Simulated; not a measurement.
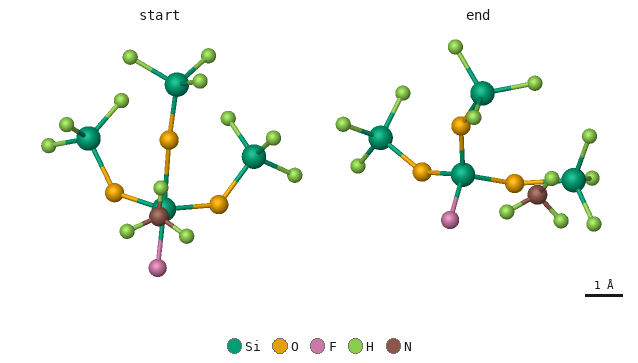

The structure of Si4NH12O3F (started from a transition state, displaced along its imaginary mode) before (left) and after (right) a relaxation, at one scale.

A ball-and-stick model, seen at a tilt.

These are results of an electronic-structure code, RKS PBE0-D4/def2-TZVP, not measurements.

Input file:
```yaml
crystal:
  periodic: [false, false, false]
  atoms:
    - {symbol: Si, position_ang: [0.476747, -0.664761, 1.292007]}
    - {symbol: O, position_ang: [0.119847, 0.507750, -0.397573]}
    - {symbol: Si, position_ang: [-0.233821, 1.256061, -1.787017]}
    - {symbol: O, position_ang: [-0.961400, -0.218375, 1.854180]}
    - {symbol: Si, position_ang: [-2.176944, 0.655613, 1.130842]}
    - {symbol: O, position_ang: [0.854076, -1.900665, 0.337248]}
    - {symbol: Si, position_ang: [0.514361, -2.201084, -1.259151]}
    - {symbol: F, position_ang: [1.100790, -1.249300, 2.689615]}
    - {symbol: H, position_ang: [1.540338, 1.111837, 0.615658]}
    - {symbol: N, position_ang: [1.777356, 0.716559, 1.291374]}
    - {symbol: H, position_ang: [-1.221102, 2.370303, -1.612573]}
    - {symbol: H, position_ang: [0.976707, 1.902676, -2.426313]}
    - {symbol: H, position_ang: [-0.812473, 0.334050, -2.825085]}
    - {symbol: H, position_ang: [-3.315765, 0.523468, 2.077363]}
    - {symbol: H, position_ang: [-1.816708, 2.088925, 1.033230]}
    - {symbol: H, position_ang: [-2.584405, 0.102805, -0.177838]}
    - {symbol: H, position_ang: [1.395508, -1.414612, -2.152550]}
    - {symbol: H, position_ang: [0.821462, -3.642196, -1.437331]}
    - {symbol: H, position_ang: [-0.913026, -1.961039, -1.560138]}
    - {symbol: H, position_ang: [2.730449, 0.365289, 1.203866]}
    - {symbol: H, position_ang: [1.728003, 1.316995, 2.110185]}
basis:
  gaussian: {orbitals: def2-TZVP}
hamiltonian: {xc: pbe0, dispersion: d4}
relax: {f_tol: 0.005, max_steps: 200}
```

Run as
```bash
dft run in.yaml --threads 4 --pin off --events-out ev --progress --plain --max-ram 46080MiB --backend cuda --devices 0, --max-vram 37GiB
```

**What changed between the two?**

H17 moves most after the best rigid fit: 2.45 Å. By element the largest moves are H 2.45 Å, N 1.81 Å, F 1.78 Å, Si 1.39 Å, O 0.92 Å. Some distances before and after: Si1–H9 2.178 → 4.145 Å, Si1–N10 1.897 → 3.302 Å, Si1–O2 2.087 → 1.608 Å, H9–N10 0.818 → 1.013 Å. Bonds break: Si1–N10 (1.90 → 3.30 Å). Among the angles between lasting bonds that change: O2–Si1–F8 162.9° → 109.7°, Si1–O2–Si3 173.1° → 149.1°, O2–Si1–O6 89.5° → 113.3°. The energy falls by 2.671 eV in 100 accepted moves (110 points after the start). Largest force component: 14 eV/Å at the start, 0.0049 eV/Å at the end. The line search rejected the trial steps at points 20, 38, 40, 43, 44, 48, 49, 87 and more of the run, counted from 0.

Cost: the PBE0-D4/def2-TZVP run behind this (21 atoms in its input) took 5.9 min on one NVIDIA H100 GPU, with 4 threads of AMD EPYC 7R13. The host and GPU were shared, and the program was a development build.
